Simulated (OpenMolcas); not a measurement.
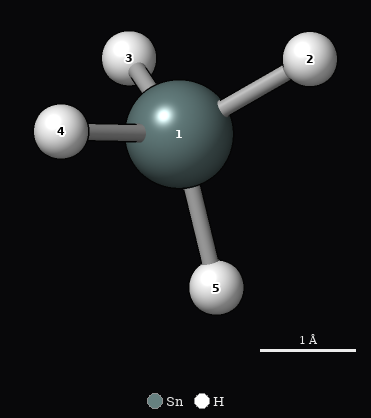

Figure 1. The structure (ball-and-stick view, seen at a tilt; atoms are numbered from 1 in the order of the input). Sticks mark near contacts. Bond lengths as drawn: H–Sn 1.70 Å.

Excited-state calculation of SnH4 (part 1 of 3)

System: SnH4.
Method: RASSCF/ANO-RCC-VDZP, DKH2 (OpenMolcas 26.06).

The geometry comes from this level: PBE0-D4/def2-TZVP.

### Log
```
--- Start Module: gateway ---

                                              &GATEWAY

                       available to each process: 1.9 GB of memory, 1 thread

++    Symmetry information:
      ---------------------

                    Character Table for C1

                             E
                    a        1  x, y, xy, Rz, z, xz, Ry, yz, Rx, I
--

++    Basis set information:
      ----------------------

      Basis set label: SN.ANO-RCC...6S5P3D1F.

      Electronic valence basis set:
      ------------------
      Associated Effective Charge  50.000000 au
      Associated Actual Charge     50.000000 au
      Nuclear Model: Point charge

      Shell  nPrim  nBasis  Cartesian Spherical Contaminant
         s      22       6        X
         p      19       5        X
         d      13       3                 X
         f       5       1                 X

      Basis set label: H.ANO-RCC...2S1P.

      Electronic valence basis set:
      ------------------
      Associated Effective Charge   1.000000 au
      Associated Actual Charge      1.000000 au
      Nuclear Model: Point charge

      Shell  nPrim  nBasis  Cartesian Spherical Contaminant
         s       8       2        X
         p       4       1        X
--

++    Molecular structure info:
      -------------------------

                    ************************************************
                    **** Cartesian Coordinates / bohr, angstrom ****
                    ************************************************

     Center  Label                x              y              z                     x              y              z
        1      SN1              0.000057       0.000019       0.000076              0.000030       0.000010       0.000040
        2      H2               1.556983      -1.612843       2.311022              0.823920      -0.853480       1.222940
        3      H3              -2.954795       0.762353       1.026386             -1.563610       0.403420       0.543140
        4      H4              -0.220739      -1.841746      -2.631425             -0.116810      -0.974610      -1.392490
        5      H5               1.618494       2.692179      -0.706077              0.856470       1.424640      -0.373640

                    ***************************************
                    *    InterNuclear Distances / bohr    *
                    ***************************************

               1 SN1           2 H2            3 H3            4 H4            5 H5
    1 SN1      0.000000
    2 H2       3.219599        0.000000
    3 H3       3.219567        5.258135        0.000000
    4 H4       3.219572        5.257420        5.256993        0.000000
    5 H5       3.219584        5.257365        5.257435        5.257967        0.000000

                    *******************************************
                    *    InterNuclear Distances / angstrom    *
                    *******************************************

               1 SN1           2 H2            3 H3            4 H4            5 H5
    1 SN1      0.000000
    2 H2       1.703738        0.000000
    3 H3       1.703722        2.782485        0.000000
    4 H4       1.703724        2.782107        2.781881        0.000000
    5 H5       1.703730        2.782078        2.782115        2.782396        0.000000
--

            Nuclear Potential Energy             63.26111214 au

--- Stop Module: gateway /rc=_RC_ALL_IS_WELL_ ---

--- Start Module: seward ---

                                              &SEWARD

                       available to each process: 1.9 GB of memory, 1 thread

               SEWARD will generate:
                  Multipole Moment integrals up to order  2
                  Kinetic Energy integrals
                  Nuclear Attraction integrals (point charge)
                  One-Electron Hamiltonian integrals
                  Velocity integrals
                  Relativistic Douglas-Kroll-Hess integrals:
                    - Parametrization         : EXP
                    - DKH order of Hamiltonian: 2
                    - DKH order of Properties : 0
                         - multipole moment operators
                         - electric potential operators
                         - contact operators
                  Orbital angular momentum around (  0.0001   0.0000   0.0001 )
                  Velocity quadrupole around (  0.0001   0.0000   0.0001 )
                  Atomic mean-field integrals
                  Two-Electron Repulsion integrals

                   Integrals are discarded if absolute value <: 1.00E-14
                   Integral cutoff threshold is set to       <: 1.00E-16

            Nuclear Potential Energy             63.26111214 au

      Basis set specifications :
      Symmetry species         a
      Basis functions           63

--- Stop Module: seward /rc=_RC_ALL_IS_WELL_ ---
--- Module seward spent 5 seconds ---

--- Start Module: rasscf ---

                                              &RASSCF

                       available to each process: 1.9 GB of memory, 1 thread

      Header of the ONEINT file:
      --------------------------

      OrdInt status: non-squared

      Cartesian coordinates in angstrom:
      -----------------------------------------------------
      No.  Label        X            Y            Z
      -----------------------------------------------------
       1   SN1        0.00003000   0.00001000   0.00004000
       2   H2         0.82392000  -0.85348000   1.22294000
       3   H3        -1.56361000   0.40342000   0.54314000
       4   H4        -0.11681000  -0.97461000  -1.39249000
       5   H5         0.85647000   1.42464000  -0.37364000
      -----------------------------------------------------
      Nuclear repulsion energy =   63.26111214

++    Wave function specifications:
      -----------------------------

      Number of closed shell electrons          44
      Number of electrons in active shells      10
      Max number of holes in RAS1 space          3
      Max nr of electrons in RAS3 space          3
      Number of inactive orbitals               22
      Number of active orbitals                 14
      Number of secondary orbitals              27
      Spin quantum number                      0.0
      State symmetry                             1
--

++    Orbital specifications:
      -----------------------

      Symmetry species                           1
                                                 a
      Frozen orbitals                            0
      Inactive orbitals                         22
      Active orbitals                           14
      RAS1 orbitals                              5
      RAS2 orbitals                              0
      RAS3 orbitals                              9
      Secondary orbitals                        27
      Deleted orbitals                           0
      Number of basis functions                 63
--

++    CI expansion specifications:
      ----------------------------

      Number of CSFs                         11521
      Number of spin combinations            18481
      Number of determinants                 36916
      Number of root(s) required                 6
      Root chosen for geometry opt.              6
      CI roots used                              1     2     3     4     5     6
      weights                                0.167 0.167 0.167 0.167 0.167 0.167
      highest root included in the CI            6
      max. size of the explicit Hamiltonian    200
--

++    Optimization specifications:
      ----------------------------

      RASSCF algorithm: Conventional
      Maximum number of macro iterations       200
      Maximum number of SX iterations          100
      Threshold for RASSCF energy            1.000E-08
      Threshold for max MO rotation          1.000E-01
      Threshold for max BLB element          1.000E-04
      Level shift parameter                  5.000E-01
      Make Quasi-Newton update
--

      The MO-coefficients are taken from the file:
      step2.RasOrb
      Title: RASSCF average (pseudo-natural) orbitals

      Total molecular charge    0.00

      ************************************************************************************************************************
      *                                            Wave function control section                                             *
      ************************************************************************************************************************

                                         RASSCF iterations: Energy and convergence statistics
                                         ----------------------------------------------------

          iter iter root      energy       change     param      element    value   shift minimum  type update hh:mm:ss
 Nr of preliminary CI iterations:   5
      Total energies have been shifted. Add                -6000.00 au
        1   1    7    0  -174.53046435    0.00E+00   1.51E-01*  25  47 1  3.40E-03*  0.26   0.00    SX    NO    0:00:01
        2   4    8    0  -174.53363706   -3.17E-03*  1.50E-01*  24  51 1 -2.74E-03*  0.26   0.00    SX    NO    0:00:00
        3   3    8    0  -174.53515862   -1.52E-03*  1.22E-01*  35  40 1  2.24E-03*  0.27   0.00    SX    NO    0:00:00
        4   5    9    0  -174.53603356   -8.75E-04*  9.31E-02   35  40 1  1.71E-03*  0.27   0.00    SX    NO    0:00:00
        5   5    9    0  -174.53655376   -5.20E-04*  1.01E-01*  35  40 1  1.31E-03*  0.27   2.50    LS   YES    0:00:00
        6   5    9    0  -174.53696119   -4.07E-04*  1.06E-01*  25  40 1  1.65E-03*  0.27   2.50    LS   YES    0:00:00
        7   6    9    0  -174.53721577   -2.55E-04* -9.99E-02   25  40 1  2.69E-03*  0.27   1.99    QN   YES    0:00:00
        8   6    9    0  -174.53743747   -2.22E-04* -1.04E-01*  25  63 1  2.21E-03*  0.27   2.50    LS   YES    0:00:00
        9   6    9    0  -174.53755613   -1.19E-04* -6.29E-02   25  63 1  2.08E-03*  0.27   1.65    QN   YES    0:00:00
       10   6    9    0  -174.53768538   -1.29E-04* -6.99E-02   31  40 1  1.21E-03*  0.27   2.50    LS   YES    0:00:00
       11   6    9    0  -174.53776381   -7.84E-05* -6.65E-02   31  40 1  1.36E-03*  0.27   1.57    QN   YES    0:00:00
       12   6    9    0  -174.53786300   -9.92E-05* -1.26E-01*  25  40 1 -1.34E-03*  0.27   2.50    QN   YES    0:00:00
       13   7    9    0  -174.53800454   -1.42E-04* -1.04E-01*  25  63 1 -1.35E-03*  0.27   1.59    QN   YES    0:00:00
       14   6    9    0  -174.53809879   -9.42E-05* -9.38E-02   25  63 1 -1.23E-03*  0.27   1.76    QN   YES    0:00:00
       15   6   10    0  -174.53819258   -9.38E-05* -1.23E-01*  31  40 1 -1.14E-03*  0.27   2.30    QN   YES    0:00:00
       16   7   10    0  -174.53831608   -1.24E-04* -1.66E-01*  31  40 1 -1.49E-03*  0.27   2.50    QN   YES    0:00:00
       17   7   10    0  -174.53847947   -1.63E-04* -1.63E-01*  25  40 1  1.55E-03*  0.27   1.65    QN   YES    0:00:00
       18   7   11    0  -174.53860854   -1.29E-04* -6.37E-02   25  56 1  1.96E-03*  0.27   1.07    QN   YES    0:00:00
       19   6   11    0  -174.53876459   -1.56E-04* -1.03E-01*  25  63 1  2.05E-03*  0.27   2.46    QN   YES    0:00:00
       20   6   11    0  -174.53900547   -2.41E-04* -8.15E-02   25  63 1  1.26E-03*  0.27   1.72    QN   YES    0:00:00
       21   5   11    0  -174.53914272   -1.37E-04* -8.67E-02   31  40 1  8.36E-04*  0.27   1.39    QN   YES    0:00:00
       22   5   10    0  -174.53921347   -7.07E-05* -5.56E-02   25  47 1  9.10E-04*  0.27   1.15    QN   YES    0:00:00
       23   6   10    0  -174.53925579   -4.23E-05* -5.88E-02   25  63 1 -9.50E-04*  0.27   0.93    QN   YES    0:00:00
       24   5   10    0  -174.53929589   -4.01E-05*  2.58E-02   25  63 1 -5.53E-04*  0.27   1.28    QN   YES    0:00:00
       25   5   10    0  -174.53932460   -2.87E-05*  4.06E-02   25  47 1 -3.29E-04*  0.27   1.86    QN   YES    0:00:00
       26   6   10    0  -174.53934669   -2.21E-05*  2.98E-02   25  40 1  4.65E-04*  0.27   1.62    QN   YES    0:00:00
       27   6   10    0  -174.53935954   -1.29E-05*  2.79E-02   25  40 1  3.78E-04*  0.27   1.83    QN   YES    0:00:00
       28   7    9    0  -174.53936965   -1.01E-05* -2.13E-02   25  63 1  2.17E-04*  0.27   1.86    QN   YES    0:00:00
       29   7    9    0  -174.53937725   -7.60E-06* -1.66E-02   25  47 1  2.20E-04*  0.27   1.73    QN   YES    0:00:00
       30   7    8    0  -174.53938169   -4.44E-06* -1.27E-02   25  47 1  1.94E-04*  0.27   1.66    QN   YES    0:00:00
       31   7    9    0  -174.53938429   -2.61E-06* -1.23E-02   25  40 1 -1.17E-04*  0.27   1.73    QN   YES    0:00:00
       32   7    9    0  -174.53938633   -2.03E-06* -1.72E-02   28  38 1 -1.08E-04*  0.27   1.90    QN   YES    0:00:00
       33   8    8    0  -174.53938849   -2.16E-06* -2.31E-02   25  47 1 -1.31E-04*  0.27   1.98    QN   YES    0:00:00
       34   8    9    0  -174.53939075   -2.26E-06* -2.27E-02   25  47 1 -1.65E-04*  0.27   1.85    QN   YES    0:00:00
       35   8    9    0  -174.53939263   -1.88E-06*  1.59E-02   25  47 1 -1.15E-04*  0.27   1.69    QN   YES    0:00:00
       36   7    9    0  -174.53939384   -1.21E-06*  7.67E-03   31  38 1 -5.85E-05   0.27   1.54    QN   YES    0:00:00
       37   6    8    0  -174.53939456   -7.26E-07*  7.09E-03   31  39 1  5.36E-05   0.26   1.50    QN   YES    0:00:00
       38   6    8    0  -174.53939508   -5.14E-07*  5.99E-03   25  47 1  6.66E-05   0.26   1.66    QN   YES    0:00:00
       39   7    8    0  -174.53939557   -4.90E-07*  1.01E-02   31  39 1  5.36E-05   0.26   1.80    QN   YES    0:00:00
       40   7    8    0  -174.53939604   -4.69E-07*  1.04E-02   31  39 1  5.05E-05   0.26   1.80    QN   YES    0:00:00
       41   8    8    0  -174.53939647   -4.37E-07*  1.33E-02   28  40 1 -5.11E-05   0.26   1.94    QN   YES    0:00:00
       42   8    8    0  -174.53939696   -4.85E-07*  1.67E-02   25  47 1 -7.40E-05   0.26   2.04    QN   YES    0:00:00
       43   9    9    0  -174.53939755   -5.88E-07*  2.13E-02   25  47 1 -7.01E-05   0.26   2.12    QN   YES    0:00:00
       44   9    8    0  -174.53939825   -7.08E-07*  2.48E-02   28  38 1  3.72E-05   0.26   2.11    QN   YES    0:00:00
       45   9    9    0  -174.53939904   -7.83E-07*  2.69E-02   28  38 1  5.78E-05   0.26   2.06    QN   YES    0:00:01
       46   9    8    0  -174.53939983   -7.90E-07*  2.76E-02   28  38 1  7.28E-05   0.26   1.96    QN   YES    0:00:00
       47   9    8    0  -174.53940059   -7.58E-07*  2.82E-02   31  39 1 -8.09E-05   0.26   1.92    QN   YES    0:00:00
       48   9    8    0  -174.53940132   -7.35E-07*  2.82E-02   31  39 1 -8.52E-05   0.26   1.88    QN   YES    0:00:00
       49   9    8    0  -174.53940207   -7.49E-07*  2.83E-02   31  39 1 -7.78E-05   0.26   1.86    QN   YES    0:00:00
       50   8    9    0  -174.53940285   -7.79E-07*  2.25E-02   25  40 1  6.32E-05   0.26   1.79    QN   YES    0:00:01
       51   7    9    0  -174.53940365   -8.00E-07* -3.36E-02   25  40 1  7.03E-05   0.26   1.70    QN   YES    0:00:00
       52   7    9    0  -174.53940424   -5.92E-07*  1.79E-02   28  40 1 -8.15E-05   0.26   1.09    QN   YES    0:00:00
       53   9    8    0  -174.53940449   -2.51E-07*  1.03E-02   22  57 1 -8.53E-05   0.27   0.59    QN   YES    0:00:00
       54   8    8    0  -174.53940520   -7.03E-07*  1.11E-02   20  58 1 -1.29E-04*  0.27   1.53    QN   YES    0:00:00
       55   7    8    0  -174.53940560   -4.05E-07* -1.01E-02   20  58 1  1.29E-04*  0.27   1.32    QN   YES    0:00:00
       56   6    8    0  -174.53940603   -4.24E-07* -2.25E-02   27  34 1 -6.43E-05   0.27   2.42    QN   YES    0:00:00
       57   7    8    0  -174.53940661   -5.86E-07* -1.50E-02   27  34 1 -5.78E-05   0.27   1.74    QN   YES    0:00:00
       58   7    8    0  -174.53940703   -4.20E-07* -2.04E-02   22  57 1  1.00E-04*  0.27   2.27    QN   YES    0:00:00
       59   7    8    0  -174.53940746   -4.29E-07*  1.69E-02   22  57 1  6.65E-05   0.27   1.55    QN   YES    0:00:00
       60   7    8    0  -174.53940793   -4.67E-07* -2.03E-02   28  39 1  7.89E-05   0.27   1.10    QN   YES    0:00:00
       61   8    8    0  -174.53940853   -5.98E-07* -1.54E-02   28  39 1  8.96E-05   0.27   1.58    QN   YES    0:00:01
       62   9    9    0  -174.53940969   -1.16E-06*  4.62E-02   22  57 1 -1.25E-04*  0.27   2.41    QN   YES    0:00:01
       63  10    9    0  -174.53941243   -2.74E-06*  6.61E-02   20  58 1  3.21E-04*  0.27   1.69    QN   YES    0:00:01
       64   9    9    0  -174.53941561   -3.18E-06*  7.92E-02   20  58 1  3.82E-04*  0.27   1.32    QN   YES    0:00:01
       65   9   10    0  -174.53941960   -3.99E-06*  6.80E-02   27  34 1  3.15E-04*  0.27   1.24    QN   YES    0:00:01
       66   9   10    0  -174.53942698   -7.38E-06*  1.25E-01*  27  40 1 -5.24E-04*  0.27   1.39    QN   YES    0:00:00
       67   8   10    0  -174.53943677   -9.79E-06*  7.31E-02   27  37 1  5.35E-04*  0.27   0.80    QN   YES    0:00:00
       68   8    9    0  -174.53945251   -1.57E-05*  7.31E-02   20  58 1 -9.20E-04*  0.27   0.95    QN   YES    0:00:00
       69   7   10    0  -174.53946883   -1.63E-05* -4.66E-02   20  58 1 -8.01E-04*  0.27   1.36    QN   YES    0:00:00
       70   8   10    0  -174.53947797   -9.14E-06*  8.39E-02   27  40 1  8.23E-04*  0.27   0.60    QN   YES    0:00:00
       71   8   10    0  -174.53949787   -1.99E-05*  3.21E-02   20  58 1  6.61E-04*  0.27   1.13    QN   YES    0:00:00
       72   7   10    0  -174.53951311   -1.52E-05* -2.17E-02   27  36 1  5.42E-04*  0.27   0.84    QN   YES    0:00:00
       73   6    9    0  -174.53952958   -1.65E-05* -9.46E-02   27  36 1  4.97E-04*  0.27   2.09    QN   YES    0:00:00
       74   8    9    0  -174.53955388   -2.43E-05* -5.09E-02   20  58 1  4.67E-04*  0.27   1.35    QN   YES    0:00:00
       75   7    9    0  -174.53956907   -1.52E-05* -5.77E-02   20  58 1  5.80E-04*  0.27   1.39    QN   YES    0:00:00
       76   7    9    0  -174.53957899   -9.91E-06* -3.48E-02   28  38 1 -4.41E-04*  0.27   1.37    QN   YES    0:00:00
```

Timing: the OpenMolcas run behind this (5 atoms in its input) needed 88 s of wall time on one thread of Intel Xeon 6975P-C (Granite Rapids). Command: `pymolcas step7.inp > step7.log`. The host was shared with other jobs.
